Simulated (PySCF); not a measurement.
```yaml
atoms:
  - { symbol: C, position_ang: [3.3854, 1.2974, -0.5177] }
  - { symbol: C, position_ang: [2.1856, 0.8066, 0.2783] }
  - { symbol: O, position_ang: [1.5072, -0.1755, -0.4624] }
  - { symbol: Si, position_ang: [0.0487, -0.8298, -0.1984] }
  - { symbol: C, position_ang: [-0.2684, -1.8809, -1.7457] }
  - { symbol: C, position_ang: [-0.0265, -1.8939, 1.3878] }
  - { symbol: O, position_ang: [-0.9817, 0.4335, -0.0606] }
  - { symbol: C, position_ang: [-2.3762, 0.4208, 0.0921] }
  - { symbol: C, position_ang: [-2.8891, 1.8508, 0.1752] }
  - { symbol: H, position_ang: [4.0526, 0.4664, -0.7305] }
  - { symbol: H, position_ang: [3.0530, 1.7232, -1.4605] }
  - { symbol: H, position_ang: [3.9238, 2.0540, 0.0467] }
  - { symbol: H, position_ang: [2.5137, 0.3733, 1.2312] }
  - { symbol: H, position_ang: [1.5047, 1.6364, 0.4944] }
  - { symbol: H, position_ang: [0.4679, -2.6688, -1.8543] }
  - { symbol: H, position_ang: [-0.2357, -1.2745, -2.6453] }
  - { symbol: H, position_ang: [-1.2465, -2.3500, -1.6977] }
  - { symbol: H, position_ang: [0.0563, -1.2749, 2.2784] }
  - { symbol: H, position_ang: [0.7800, -2.6199, 1.4198] }
  - { symbol: H, position_ang: [-0.9594, -2.4455, 1.4625] }
  - { symbol: H, position_ang: [-2.8312, -0.0953, -0.7619] }
  - { symbol: H, position_ang: [-2.6418, -0.1313, 1.0019] }
  - { symbol: H, position_ang: [-2.4525, 2.3531, 1.0344] }
  - { symbol: H, position_ang: [-3.9713, 1.8535, 0.2724] }
  - { symbol: H, position_ang: [-2.6095, 2.3954, -0.7226] }
```

Geometry: GFN2-xTB.

All numbers below come from B3LYP/6-31G*, SCF density, gas phase, non-relativistic (PySCF).

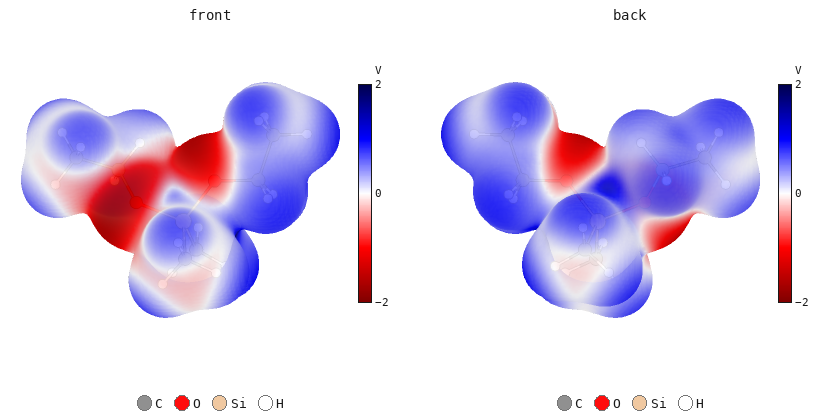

C6H16O2Si (SMILES CCO[Si](C)(C)OCC). The electrostatic potential painted on the density surface at 0.004 e/bohr³, seen from the front and from behind; the colour scale runs from red (negative) to blue (positive).

Where is the surface potential most negative and most positive?

The most negative region (about −1.7 V) lies over O3, the most positive (about +1.5 V) over Si4. O3 is a likely acceptor of a hydrogen bond.

Time and hardware: the B3LYP/6-31G* NMR shielding run behind this (25 atoms in its input) took 31 s of wall time on one thread of Intel Xeon 6975P-C, with a peak memory of 0.87 GiB. The host was shared with other jobs.
